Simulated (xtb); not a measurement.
# SiHSCl3 (Si(SH)Cl3): GFN2-xTB

Aim: the energy change on altering one bond length of SiHSCl3 (Si(SH)Cl3) at GFN2-xTB, from 2 runs. 

The results are computed with xtb 6.7.1.

14 further runs of the same task are left out: 14 set aside as unsound or not needed.

## (1) The system as given

The species is SiHSCl3 (6 atoms), meant as a singlet with charge 0. As SMILES, `S[Si](Cl)(Cl)Cl`. The coordinates come from a GFN2-xTB relaxation.

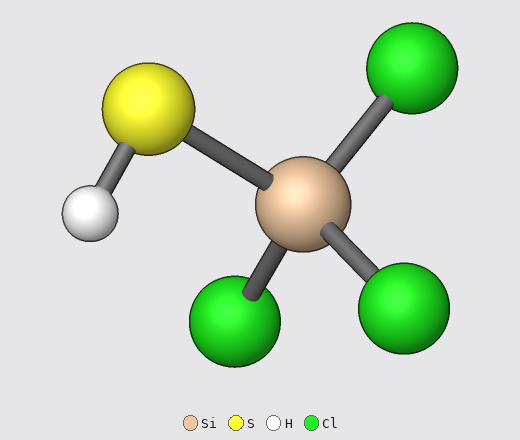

Viewed from a chosen angle; silicon light orange, sulfur yellow, hydrogen white, chlorine green.

## (2) Energy and gradient at GFN2-xTB

File xcontrol:

```
$chrg 0
$spin 0
$end
```

File input.xyz:

```xyz
6
Si(SH)Cl3
Si     0.206510    -0.009270    -0.421840
S      0.262380     0.018610     1.737070
H     -1.052280     0.049180     1.915990
Cl     2.111890    -0.018810    -1.047780
Cl    -0.767500     1.619700    -1.113240
Cl    -0.761000    -1.659420    -1.070200
```

Command:

```sh
$ xtb -I xcontrol --grad -P 1 -- input.xyz > input.out
```

Output:

```text
* xtb version 6.7.1
[...]
          :  # basis functions                  51          :
[...]
          :  # electrons                        32          :
[...]
          :  Hamiltonian                  GFN2-xTB          :
[...]
          :  net charge                          0          :
          :  unpaired electrons                  0          :
[...]
   *** convergence criteria satisfied after 16 iterations ***
[...]
         ::                     SUMMARY                     ::
         :::::::::::::::::::::::::::::::::::::::::::::::::::::
         :: total energy             -19.275567664546 Eh    ::
         :: gradient norm              0.000216925949 Eh/a0 ::
         :: HOMO-LUMO gap              5.099302095097 eV    ::
         ::.................................................::
         :: SCC energy               -19.313746648743 Eh    ::
         :: -> isotropic ES            0.033012170300 Eh    ::
         :: -> anisotropic ES          0.000288083471 Eh    ::
         :: -> anisotropic XC          0.000896347818 Eh    ::
         :: -> dispersion             -0.007691427256 Eh    ::
         :: repulsion energy           0.038178984198 Eh    ::
         :: add. restraining           0.000000000000 Eh    ::
         :: total charge              -0.000000000000 e     ::
         :::::::::::::::::::::::::::::::::::::::::::::::::::::
[...]
        16        2.0000           -0.4101388             -11.1604 (HOMO)
        17                         -0.2227429              -6.0611 (LUMO)
[...]
     #   Z          covCN         q      C6AA      α(0)
     1  14 Si       3.286     0.564   120.473    22.388
     2  16 S        1.804    -0.280   153.140    20.829
     3   1 H        0.923     0.182     1.195     1.710
     4  17 Cl       0.815    -0.147   103.651    15.575
     5  17 Cl       0.814    -0.159   104.039    15.604
     6  17 Cl       0.814    -0.159   104.028    15.603
[...]
     #   Z sym  total        # sym  WBO       # sym  WBO       # sym  WBO
 ---------------------------------------------------------------------------
     1  14 Si   4.367 --     4 Cl   1.143     6 Cl   1.109     5 Cl   1.109
                             2 S    0.985
     2  16 S    2.126 --     1 Si   0.985     3 H    0.941
     3   1 H    0.967 --     2 S    0.941
     4  17 Cl   1.323 --     1 Si   1.143
     5  17 Cl   1.304 --     1 Si   1.109
     6  17 Cl   1.305 --     1 Si   1.109
 ---------------------------------------------------------------------------
[...]
molecular dipole:
                 x           y           z       tot (Debye)
 q only:       -0.408       0.013       0.237
   full:       -0.422       0.009      -0.322       1.350
molecular quadrupole (traceless):
[...]
          | TOTAL ENERGY              -19.275567664546 Eh   |
          | GRADIENT NORM               0.000216925949 Eh/α |
          | HOMO-LUMO GAP               5.099302095097 eV   |
           -------------------------------------------------
[...]
```

Standard error:

```text
normal termination of xtb
```

Run time: 0.051 s. Hardware: 1 thread of Intel Xeon Platinum 8488C (Sapphire Rapids), shared host.

## (3) The distorted shape, same level

File in.coord:

```
$coord angs
    -0.0792770    -0.0078390    -0.3279560  Si
    -0.0234070     0.0200410     1.8309540  S
    -1.3380670     0.0506110     2.0098740  H
     2.1118900    -0.0188100    -1.0477800  Cl
    -1.0532870     1.6211310    -1.0193560  Cl
    -1.0467870    -1.6579890    -0.9763160  Cl
$end
```

Command:

```sh
$ xtb in.coord -c 0 --grad --gfn2 --parallel 1 > in.out
```

Output:

```text
* xtb version 6.7.1
[...]
          :  # basis functions                  51          :
[...]
          :  # electrons                        32          :
[...]
          :  Hamiltonian                  GFN2-xTB          :
[...]
          :  net charge                          0          :
          :  unpaired electrons                  0          :
[...]
   *** convergence criteria satisfied after 18 iterations ***
[...]
         ::                     SUMMARY                     ::
         :::::::::::::::::::::::::::::::::::::::::::::::::::::
         :: total energy             -19.260129522535 Eh    ::
         :: gradient norm              0.052580180699 Eh/a0 ::
         :: HOMO-LUMO gap              4.515635158915 eV    ::
         ::.................................................::
         :: SCC energy               -19.291382894603 Eh    ::
         :: -> isotropic ES            0.037033628976 Eh    ::
         :: -> anisotropic ES         -0.002193193808 Eh    ::
         :: -> anisotropic XC         -0.002675584884 Eh    ::
         :: -> dispersion             -0.007610170316 Eh    ::
         :: repulsion energy           0.031253372068 Eh    ::
         :: add. restraining           0.000000000000 Eh    ::
         :: total charge              -0.000000000000 e     ::
         :::::::::::::::::::::::::::::::::::::::::::::::::::::
[...]
        16        2.0000           -0.4151336             -11.2964 (HOMO)
        17                         -0.2491870              -6.7807 (LUMO)
[...]
     #   Z          covCN         q      C6AA      α(0)
     1  14 Si       3.242     0.582   128.391    23.487
     2  16 S        1.800    -0.252   151.846    20.741
     3   1 H        0.923     0.185     1.180     1.699
     4  17 Cl       0.760    -0.268   107.499    15.860
     5  17 Cl       0.811    -0.123   102.898    15.518
     6  17 Cl       0.811    -0.123   102.878    15.516
[...]
     #   Z sym  total        # sym  WBO       # sym  WBO       # sym  WBO
 ---------------------------------------------------------------------------
     1  14 Si   4.208 --     6 Cl   1.141     5 Cl   1.140     2 S    0.991
                             4 Cl   0.912
     2  16 S    2.145 --     1 Si   0.991     3 H    0.938
     3   1 H    0.966 --     2 S    0.938
     4  17 Cl   1.100 --     1 Si   0.912
     5  17 Cl   1.349 --     1 Si   1.140
     6  17 Cl   1.350 --     1 Si   1.141
 ---------------------------------------------------------------------------
[...]
molecular dipole:
                 x           y           z       tot (Debye)
 q only:       -1.126       0.016       0.465
   full:       -0.737       0.010      -0.219       1.955
molecular quadrupole (traceless):
[...]
          | TOTAL ENERGY              -19.260129522535 Eh   |
          | GRADIENT NORM               0.052580180699 Eh/α |
          | HOMO-LUMO GAP               4.515635158915 eV   |
           -------------------------------------------------
[...]
```

Standard error:

```text
normal termination of xtb
```

It took 0.051 s on 1 thread of Intel Xeon Platinum 8488C (Sapphire Rapids), shared host.

## (4) Outcome

At GFN2-xTB:

```
                                                           quantity          value
                                          first shape: total energy   -19.27557 Eh
                                         first shape: dipole moment         1.35 D
                                           first shape: HOMO energy      -11.16 eV
                                           first shape: LUMO energy       -6.06 eV
                                         first shape: HOMO–LUMO gap        5.10 eV
                                     first shape: dispersion energy  -20.19 kJ/mol
                              first shape: largest force on an atom     0.006 eV/Å
                        first shape: mean polarisability (D4 model)     91.7 bohr³
                                      distorted shape: total energy   -19.26013 Eh
                                     distorted shape: dipole moment         1.96 D
                                       distorted shape: HOMO energy      -11.30 eV
                                       distorted shape: LUMO energy       -6.78 eV
                                     distorted shape: HOMO–LUMO gap        4.52 eV
                                 distorted shape: dispersion energy  -19.98 kJ/mol
                          distorted shape: largest force on an atom     2.178 eV/Å
                    distorted shape: mean polarisability (D4 model)     92.8 bohr³
energy change with the Si1–Cl4 bond stretched from 2.006 to 2.306 Å       0.420 eV
```

With the Si1–Cl4 bond stretched from 2.006 to 2.306 Å the energy rises by 0.42 eV (40.5 kJ/mol). Mulliken charges (first shape) run from -0.28 on S2 to +0.56 on Si1.
